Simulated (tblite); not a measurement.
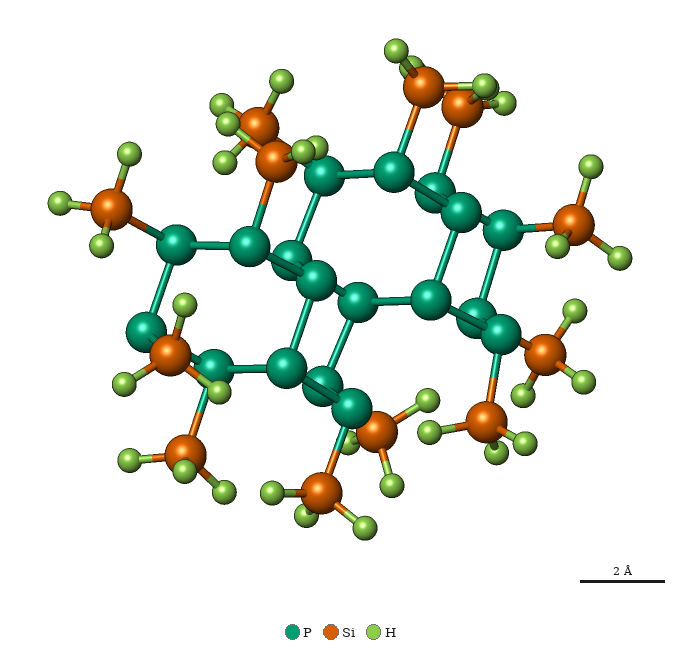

*The structure as given in the input (ball-and-stick view, seen at a tilt).*

**Si₁₂P₁₈H₃₆: geometry relaxation (part 1 of 2)**

- system: Si₁₂P₁₈H₃₆
- method: GFN2-xTB geometry optimisation, gas phase (tblite 0.8.0)

The program's output
```
step      E/eV     max force
  0   -2304.87207    2.020
  1   -2305.46835    0.902
  2   -2305.82765    0.643
  3   -2305.99458    0.613
  4   -2306.30926    0.882
  5   -2306.65693    1.046
  6   -2307.03863    0.837
  7   -2307.29763    0.486
  8   -2307.45744    0.441
  9   -2307.58886    0.583
 10   -2307.71695    0.608
 11   -2307.83525    0.469
 12   -2307.95518    0.407
 13   -2308.06713    0.369
 14   -2308.14266    0.353
 15   -2308.19014    0.233
 16   -2308.21815    0.202
 17   -2308.23789    0.225
 18   -2308.26023    0.222
 19   -2308.28273    0.254
 20   -2308.30422    0.248
 21   -2308.32229    0.171
 22   -2308.33477    0.176
 23   -2308.34255    0.159
 24   -2308.34827    0.108
 25   -2308.35356    0.121
 26   -2308.35961    0.173
 27   -2308.36634    0.203
 28   -2308.37261    0.159
 29   -2308.37719    0.106
 30   -2308.38035    0.074
 31   -2308.38299    0.069
 32   -2308.38587    0.092
 33   -2308.38955    0.096
 34   -2308.39413    0.111
 35   -2308.39913    0.106
 36   -2308.40362    0.091
 37   -2308.40697    0.086
 38   -2308.40942    0.078
 39   -2308.41174    0.079
 40   -2308.41460    0.075
 41   -2308.41821    0.080
 42   -2308.42214    0.095
 43   -2308.42556    0.091
 44   -2308.42822    0.084
 45   -2308.43057    0.081
 46   -2308.43310    0.088
 47   -2308.43593    0.084
 48   -2308.43893    0.082
 49   -2308.44182    0.084
 50   -2308.44426    0.073
 51   -2308.44617    0.066
 52   -2308.44785    0.061
 53   -2308.44988    0.078
 54   -2308.45272    0.092
 55   -2308.45618    0.098
 56   -2308.45929    0.088
 57   -2308.46132    0.064
 58   -2308.46262    0.061
 59   -2308.46384    0.054
 60   -2308.46540    0.078
 61   -2308.46729    0.085
 62   -2308.46928    0.087
 63   -2308.47092    0.064
 64   -2308.47203    0.050
 65   -2308.47285    0.053
 66   -2308.47364    0.049
 67   -2308.47465    0.061
 68   -2308.47605    0.065
 69   -2308.47783    0.085
 70   -2308.47961    0.085
 71   -2308.48100    0.063
 72   -2308.48201    0.053
 73   -2308.48289    0.048
 74   -2308.48384    0.061
 75   -2308.48488    0.063
 76   -2308.48589    0.050
 77   -2308.48678    0.047
 78   -2308.48749    0.047
 79   -2308.48809    0.045
 80   -2308.48873    0.040
 81   -2308.48956    0.043
 82   -2308.49069    0.059
 83   -2308.49195    0.060
 84   -2308.49298    0.055
 85   -2308.49367    0.040
 86   -2308.49423    0.030
 87   -2308.49492    0.047
 88   -2308.49591    0.074
 89   -2308.49718    0.087
 90   -2308.49847    0.069
 91   -2308.49938    0.058
 92   -2308.50008    0.048
 93   -2308.50053    0.034
 94   -2308.50107    0.031
 95   -2308.50161    0.047
 96   -2308.50254    0.059
 97   -2308.50352    0.053
 98   -2308.50441    0.046
 99   -2308.50505    0.038
100   -2308.50562    0.035
101   -2308.50629    0.036
102   -2308.50711    0.039
103   -2308.50808    0.057
104   -2308.50919    0.063
105   -2308.51033    0.051
106   -2308.51130    0.048
107   -2308.51199    0.042
108   -2308.51256    0.037
109   -2308.51326    0.051
110   -2308.51427    0.058
111   -2308.51557    0.101
112   -2308.51672    0.073
113   -2308.51809    0.072
114   -2308.51912    0.047
115   -2308.51998    0.069
116   -2308.52088    0.077
117   -2308.52205    0.068
118   -2308.52331    0.052
119   -2308.52460    0.060
120   -2308.52570    0.071
121   -2308.52660    0.078
122   -2308.52742    0.070
123   -2308.52827    0.053
124   -2308.52920    0.049
125   -2308.53016    0.055
126   -2308.53109    0.064
127   -2308.53179    0.065
128   -2308.53256    0.048
129   -2308.53334    0.048
130   -2308.53439    0.052
131   -2308.53535    0.055
132   -2308.53669    0.064
133   -2308.53773    0.052
134   -2308.53857    0.041
135   -2308.53933    0.047
136   -2308.54019    0.047
137   -2308.54125    0.057
138   -2308.54254    0.073
139   -2308.54412    0.057
140   -2308.54591    0.059
141   -2308.54742    0.055
142   -2308.54866    0.058
143   -2308.55032    0.076
144   -2308.55224    0.080
145   -2308.55417    0.069
146   -2308.55519    0.066
147   -2308.55650    0.057
148   -2308.55725    0.043
149   -2308.55847    0.049
150   -2308.55930    0.053
151   -2308.56058    0.056
152   -2308.56175    0.051
153   -2308.56295    0.050
154   -2308.56393    0.069
155   -2308.56500    0.075
156   -2308.56630    0.068
157   -2308.56794    0.065
158   -2308.56969    0.080
159   -2308.57117    0.064
160   -2308.57223    0.048
161   -2308.57306    0.049
162   -2308.57381    0.050
163   -2308.57471    0.069
164   -2308.57575    0.057
165   -2308.57765    0.037
166   -2308.57828    0.042
167   -2308.57915    0.035
168   -2308.57951    0.033
169   -2308.58003    0.035
170   -2308.58070    0.043
171   -2308.58164    0.054
172   -2308.58252    0.043
173   -2308.58312    0.031
174   -2308.58348    0.027
175   -2308.58377    0.026
176   -2308.58409    0.028
177   -2308.58446    0.036
178   -2308.58487    0.034
179   -2308.58528    0.029
180   -2308.58565    0.032
181   -2308.58597    0.028
182   -2308.58631    0.039
183   -2308.58670    0.040
184   -2308.58724    0.043
185   -2308.58781    0.048
186   -2308.58828    0.039
187   -2308.58876    0.038
188   -2308.58925    0.039
189   -2308.58973    0.036
190   -2308.59013    0.027
191   -2308.59045    0.024
192   -2308.59075    0.028
193   -2308.59108    0.032
194   -2308.59142    0.037
195   -2308.59172    0.022
196   -2308.59195    0.020
197   -2308.59214    0.019
```

Trajectory as extended XYZ (Å, eV, eV/Å), 7 of the 24 frames kept, from step=0 to step=197
```
66
Properties=species:S:1:pos:R:3:forces:R:3 step=0 energy=-2304.87207
P    -2.3986   -1.1408   -0.8655    1.1390   0.3060  -0.7790
P    -2.5441   -1.0263    3.7141    1.1620  -0.0550  -0.1920
P    -2.4740    1.0080   -1.4928    1.1260  -0.0730   0.3690
P    -2.4446    1.0915    3.0126    1.2520  -0.2030   0.7020
P     0.8646   -1.0665   -0.7266   -0.1610   0.0180   0.3890
P     2.4092   -1.1279    0.8501   -1.1600   0.3000   0.8490
P     0.8589   -1.0498   -5.1821    0.0290  -1.0840   0.9610
P     2.5515   -0.9756   -3.7283   -1.2200  -0.0210   0.1840
P    -0.8539   -1.0807    0.7186    0.1360   0.0300  -0.4250
P    -0.7684   -1.0711   -3.6632    1.1650   0.1210   0.4060
P     0.7720   -1.0968    3.6526   -1.0310   0.0340  -0.3970
P    -0.8530   -1.1049    5.1683   -0.0390  -0.9300  -0.9010
P     2.4322    1.1324   -3.0066   -0.7960  -0.2310  -0.6060
P     0.8680    1.0466   -1.4514   -0.1580   0.0490  -0.1950
P    -0.8002    1.0631   -2.9457   -0.3340  -0.6100   0.5810
P     2.4702    1.0171    1.5086   -1.1840  -0.1530  -0.4740
P     0.7900    1.0407    2.9545    0.1630  -0.5480  -0.7810
P    -0.8745    1.0242    1.4548    0.1340   0.0160   0.1870
Si   -4.1547   -1.4136    0.3729   -1.3810  -0.8880   0.3170
H    -4.5738   -2.8277    0.3381    0.2090   0.1550  -0.0980
H    -5.2650   -0.5795   -0.1331    0.0260  -0.4250  -0.0760
H    -3.8751   -1.0371    1.7617   -0.1850  -0.5980  -0.2890
Si   -4.1253   -0.9541    5.2196   -0.9890   0.0180   0.7140
H    -5.3698   -0.4690    4.5881    0.1780  -0.0480   0.0510
H    -3.7351   -0.0531    6.3060   -0.1030   0.0270   0.1430
H    -4.3624   -2.3091    5.7535    0.1630   0.1650  -0.1620
Si   -4.0786    1.0027   -2.9748   -1.1110  -0.0240  -0.3050
H    -4.1782   -0.3349   -3.5799   -0.5690   0.2000   0.5650
H    -3.7863    1.9934   -4.0210   -0.0220   0.0560   0.1980
H    -5.3523    1.3374   -2.3182    0.1720   0.0350   0.0680
Si   -4.1852    1.3579    1.7800   -1.7190   0.9220  -0.5230
H    -3.9153    0.9890    0.3885   -0.1430   0.5990   0.2190
H    -4.6216    2.7690    1.8181    0.2390  -0.1770   0.1190
H    -5.2954    0.5199    2.2868    0.0590   0.4160   0.0100
Si    4.1671   -1.3772   -0.3863    1.3230  -0.9040  -0.4460
H     4.6011   -2.7864   -0.3617   -0.2110   0.1390   0.1050
H     5.2660   -0.5409    0.1250    0.0540  -0.3590   0.0950
H     3.8841   -0.9914   -1.7743    0.2020  -0.6170   0.3310
Si    0.7930    1.0011   -5.8995   -0.0970   1.5270  -0.7740
H     0.7640    1.9288   -4.7515   -0.0590   0.1780  -0.5890
H    -0.4195    1.1988   -6.7060    0.0080  -0.1590   0.0560
H     1.9868    1.2701   -6.7175   -0.0330  -0.1350   0.0860
Si    4.1407   -0.8851   -5.2242    0.7840   0.2350  -0.8380
H     3.5845   -1.1996   -6.5482    0.0430  -0.0070   0.0540
H     5.1785   -1.8612   -4.8813   -0.0700  -0.0160   0.1070
H     4.7125    0.4672   -5.2413    0.0580   0.0110  -0.0360
Si   -2.4186   -1.0941   -5.0839   -0.5590  -0.0840  -1.2090
H    -3.4045   -2.1048   -4.6698    0.1760  -0.0280  -0.0210
H    -1.9110   -1.4195   -6.4240   -0.0190  -0.0390   0.0610
H    -3.0602    0.2297   -5.1080    0.4020  -0.1740  -0.7130
Si    2.4287   -1.1249    5.0764    0.7130  -0.2260   0.8020
H     3.7104   -1.1107    4.3390   -0.3960  -0.5120   0.3420
H     2.3468   -2.3284    5.9042   -0.1250  -0.0080  -0.0480
H     2.3504    0.0717    5.9296    0.0460  -0.1040   0.1930
Si   -0.7978    0.9458    5.9108   -0.0030   1.3450   0.8750
H     0.3447    1.6571    5.3151   -0.0910   0.1050   0.3500
H    -0.6538    0.9294    7.3714   -0.0020  -0.1720  -0.0820
H    -2.0427    1.6408    5.5392    0.1440   0.0500   0.3130
Si    4.1785    1.4040   -1.7674    1.5640   0.8890   0.3660
H     3.9035    1.0243   -0.3826    0.1460   0.5920  -0.1590
H     4.5970    2.8202   -1.7979   -0.2290  -0.1730  -0.1110
H     5.2967    0.5794   -2.2810   -0.0750   0.4050  -0.0440
Si    4.0716    1.0038    2.9865    1.0340   0.3670   0.5770
H     3.4859    1.0567    4.3356    0.2540   0.4800  -0.2370
H     4.9427    2.1765    2.7849   -0.2000  -0.1140  -0.1290
H     4.8582   -0.2247    2.8417    0.1700   0.1080  -0.1050
66
Properties=species:S:1:pos:R:3:forces:R:3 step=4 energy=-2306.30926
P    -2.3426   -1.1283   -0.9125   -0.5150  -0.2260   0.1540
P    -2.4784   -1.0356    3.7208   -0.6390   0.0680   0.0480
P    -2.4082    1.0029   -1.4704   -0.5750   0.0270   0.0400
P    -2.3851    1.0862    3.0351   -0.4650   0.0780  -0.2630
P     0.8531   -1.0624   -0.6879    0.2020   0.0200  -0.2100
P     2.3525   -1.1178    0.9025    0.4960  -0.2510  -0.2050
P     0.8524   -1.0849   -5.1284   -0.0790   0.5940  -0.6470
P     2.4844   -0.9839   -3.7353    0.7060   0.0180  -0.0460
P    -0.8449   -1.0776    0.6751   -0.1830  -0.0150   0.1990
P    -0.7109   -1.0864   -3.6511   -0.6150  -0.3870  -0.1030
P     0.7187   -1.1185    3.6351    0.5240  -0.3280   0.0890
P    -0.8470   -1.1345    5.1179    0.1090   0.5310   0.6110
P     2.4085    1.1223   -3.0277    0.3410   0.0760   0.2330
P     0.8548    1.0533   -1.4667    0.1360  -0.0170   0.1070
P    -0.8164    1.0002   -2.9031    0.2730   0.0760  -0.4020
P     2.4028    1.0054    1.4796    0.6170   0.0540  -0.0030
P     0.7901    0.9808    2.8887   -0.2010   0.0180   0.4250
P    -0.8640    1.0266    1.4593   -0.1470  -0.0230  -0.2770
Si   -4.2138   -1.4792    0.3545    0.4470  -0.0760  -0.4220
H    -4.5651   -2.8768    0.3170   -0.0100  -0.4090  -0.1870
H    -5.2877   -0.6321   -0.1553   -0.1860  -0.1960  -0.1530
H    -3.9054   -1.1250    1.7296   -0.1410  -0.3110  -0.0060
Si   -4.1661   -0.9451    5.2588    0.3930   0.0480  -0.2400
H    -5.3710   -0.4663    4.5847   -0.0490   0.0300  -0.0160
H    -3.7541   -0.0452    6.3359   -0.1310   0.0220   0.1450
H    -4.3465   -2.3093    5.7420    0.0250  -0.0670   0.0080
Si   -4.1314    1.0129   -2.9656    0.3000   0.0630   0.3900
H    -4.2677   -0.3296   -3.5112   -0.3390  -0.0480   0.1510
H    -3.7947    2.0029   -3.9938   -0.0710   0.0300   0.1060
H    -5.3667    1.3565   -2.2858   -0.1280   0.1680   0.2290
Si   -4.2657    1.4236    1.7809    0.4980   0.0760   0.4060
H    -3.9402    1.0780    0.4077   -0.1540   0.3330  -0.0440
H    -4.6118    2.8215    1.8420   -0.0180   0.4210   0.1860
H    -5.3203    0.5664    2.3004   -0.2440   0.1500   0.1090
Si    4.2243   -1.4430   -0.3723   -0.4190  -0.0780   0.4590
H     4.5923   -2.8371   -0.3404    0.0080  -0.3980   0.1840
H     5.2929   -0.5892    0.1458    0.1630  -0.2150   0.1180
H     3.9152   -1.0804   -1.7433    0.1400  -0.3160  -0.0080
Si    0.7837    1.0802   -5.9601   -0.0220  -0.4820   0.0120
H     0.7494    1.9820   -4.8230   -0.0990   0.4000  -0.2260
H    -0.4480    1.1803   -6.7223   -0.1850  -0.0700  -0.1870
H     2.0080    1.2579   -6.7266    0.1340  -0.0290  -0.1350
Si    4.1767   -0.8678   -5.2671   -0.2790  -0.0080   0.2670
H     3.5883   -1.2039   -6.5619    0.0600  -0.0030  -0.1030
H     5.1749   -1.8661   -4.8656   -0.0500   0.0550   0.0320
H     4.7315    0.4871   -5.2493    0.0730   0.0320  -0.0570
Si   -2.4214   -1.1116   -5.1516    0.3960  -0.0530   0.1940
H    -3.3837   -2.1120   -4.6760    0.0830  -0.0100  -0.0710
H    -1.8984   -1.4397   -6.4614    0.1040  -0.1770  -0.2610
H    -3.0146    0.2227   -5.2158    0.0940  -0.0050  -0.3770
Si    2.4335   -1.1430    5.1291   -0.4520  -0.0640  -0.1420
H     3.6815   -1.1871    4.3765   -0.0060  -0.2680   0.0970
H     2.3255   -2.3545    5.9180   -0.1500  -0.1660   0.1470
H     2.3600    0.0600    5.9665    0.0530  -0.0820   0.1690
Si   -0.7967    1.0203    5.9726    0.0260  -0.4160  -0.0290
H     0.3474    1.6861    5.3618    0.0900   0.2040   0.1830
H    -0.6488    0.9027    7.4079    0.0390  -0.1280   0.2750
H    -2.0441    1.6655    5.5891   -0.0970   0.1950   0.2700
Si    4.2618    1.4673   -1.7681   -0.3980   0.0700  -0.3300
H     3.9305    1.1138   -0.3987    0.1740   0.3330   0.0660
H     4.5865    2.8705   -1.8205    0.0210   0.4270  -0.1820
H     5.3197    0.6244   -2.3004    0.2780   0.1210  -0.1440
Si    4.1213    1.0256    2.9922   -0.3200   0.0160  -0.4070
H     3.5219    1.1307    4.3193    0.1540   0.2690   0.0040
H     4.9437    2.1983    2.7566    0.0820   0.1780  -0.2030
H     4.8902   -0.2104    2.8273    0.1270   0.1150  -0.0330
66
Properties=species:S:1:pos:R:3:forces:R:3 step=8 energy=-2307.45744
P    -2.3718   -1.1594   -0.9556   -0.1090  -0.0220   0.0940
P    -2.5041   -1.0213    3.7527    0.0440   0.3390   0.0170
P    -2.4220    0.9933   -1.4374   -0.0340  -0.1900  -0.2170
P    -2.3988    1.0947    3.0136   -0.1440   0.0050   0.0510
P     0.8845   -1.0545   -0.6759    0.0510  -0.1120  -0.1380
P     2.3766   -1.1573    0.9401    0.1200   0.0160  -0.1620
P     0.8369   -1.0037   -5.1714    0.2690   0.0210   0.1070
P     2.5229   -0.9809   -3.7688   -0.0420   0.3010  -0.0260
P    -0.8751   -1.0806    0.6504   -0.0300  -0.1310   0.0900
P    -0.7397   -1.1980   -3.6702    0.2120   0.1940  -0.3010
P     0.7352   -1.2273    3.6387   -0.1970   0.1990   0.2640
P    -0.8249   -1.0582    5.1625   -0.2650   0.0430  -0.0510
P     2.4470    1.1211   -3.0149   -0.0290   0.0210  -0.1150
P     0.8708    1.0536   -1.4686    0.1360  -0.1880  -0.0150
P    -0.7961    0.9096   -2.9183   -0.1380   0.0980  -0.0610
P     2.4245    0.9907    1.4452    0.0290  -0.1650   0.2480
P     0.7596    0.8835    2.8713    0.1950   0.1420   0.1400
P    -0.8851    1.0181    1.4071   -0.0810  -0.1810   0.1400
Si   -4.2255   -1.6135    0.2386   -0.2960  -0.1330   0.2910
H    -4.5469   -3.0527    0.2229    0.1480   0.1710  -0.3340
H    -5.3596   -0.7843   -0.2300    0.2010  -0.2440  -0.0320
H    -3.9967   -1.3552    1.6624   -0.0800   0.0260  -0.0310
Si   -4.1531   -0.9187    5.2759   -0.1580   0.0080   0.1120
H    -5.3747   -0.4573    4.5817    0.1810  -0.0470   0.1230
H    -3.8235   -0.0331    6.4153   -0.1100  -0.1320  -0.1340
H    -4.3108   -2.3146    5.7213    0.0340   0.1790  -0.0330
Si   -4.1690    1.0372   -2.8625   -0.2980  -0.0900  -0.0900
H    -4.5013   -0.3167   -3.3517    0.1140   0.1910  -0.0620
H    -3.8297    2.0179   -3.9126   -0.0820  -0.1870   0.1580
H    -5.4101    1.4350   -2.1718    0.2630   0.1510   0.1140
Si   -4.2952    1.5540    1.8699   -0.1470   0.0840  -0.1590
H    -4.0297    1.3175    0.4421   -0.1950   0.0220   0.1050
H    -4.5946    3.0031    1.9387    0.1430  -0.2890   0.2910
H    -5.4095    0.6998    2.3454    0.2080   0.3020  -0.0570
Si    4.2373   -1.5786   -0.2570    0.2810  -0.1410  -0.3090
H     4.5739   -3.0139   -0.2463   -0.1400   0.1640   0.3380
H     5.3673   -0.7385    0.2093   -0.2040  -0.2590   0.0130
H     4.0079   -1.3142   -1.6797    0.0810   0.0210   0.0490
Si    0.7613    1.1112   -6.0554   -0.0230   0.0800   0.1310
H     0.7006    2.1662   -5.0217   -0.0070  -0.0150  -0.3240
H    -0.5255    1.1300   -6.7941    0.3490  -0.0510  -0.0160
H     2.0592    1.2276   -6.7718   -0.3780  -0.0520   0.0160
Si    4.1792   -0.8389   -5.2836    0.1230   0.0330  -0.1100
H     3.6159   -1.2075   -6.6010    0.1460   0.1010   0.1700
H     5.1521   -1.8540   -4.8333   -0.0730   0.1500  -0.0530
H     4.7777    0.5187   -5.2792   -0.0950  -0.2400  -0.0590
Si   -2.3479   -1.1493   -5.2400   -0.2290   0.0510  -0.2850
H    -3.3232   -2.1203   -4.7113    0.0320   0.1240  -0.1770
H    -1.8507   -1.5233   -6.5780    0.0420  -0.1780   0.2280
H    -2.9078    0.1973   -5.4905   -0.0130  -0.1440   0.1550
Si    2.3569   -1.1966    5.1946    0.3370  -0.1450   0.1260
H     3.6221   -1.3812    4.4698   -0.0150   0.1090   0.0080
H     2.2431   -2.4327    5.9775   -0.2450   0.1140   0.0530
H     2.3880    0.0064    6.0639   -0.0290  -0.2720  -0.1410
Si   -0.7879    1.0553    6.0742    0.0320   0.0160   0.0160
H     0.3636    1.7839    5.4990   -0.1580  -0.0070   0.2360
H    -0.6320    0.8260    7.5254   -0.0180  -0.0220  -0.2480
H    -2.0555    1.7509    5.7510    0.2560  -0.0730   0.2230
Si    4.3180    1.5927   -1.8413    0.0540   0.0670   0.0820
H     4.0304    1.3539   -0.4203    0.2470   0.0130  -0.0750
H     4.5707    3.0496   -1.9136   -0.0930  -0.2760  -0.2820
H     5.4162    0.7473   -2.3632   -0.1510   0.2850   0.0780
Si    4.1402    1.0751    2.9170    0.1800   0.1500   0.1760
H     3.6263    1.3200    4.2789    0.0520  -0.1310  -0.1560
H     4.9593    2.2708    2.6498   -0.1140  -0.1380  -0.2570
H     4.9696   -0.1452    2.7969   -0.1380   0.2630   0.0670
```

Time and hardware: the GFN2-xTB geometry optimisation behind this (66 atoms in its input) took 36 s on 4 threads of Arm Neoverse V2, with a peak memory of 0.15 GiB. The host was shared, so the time is rough.
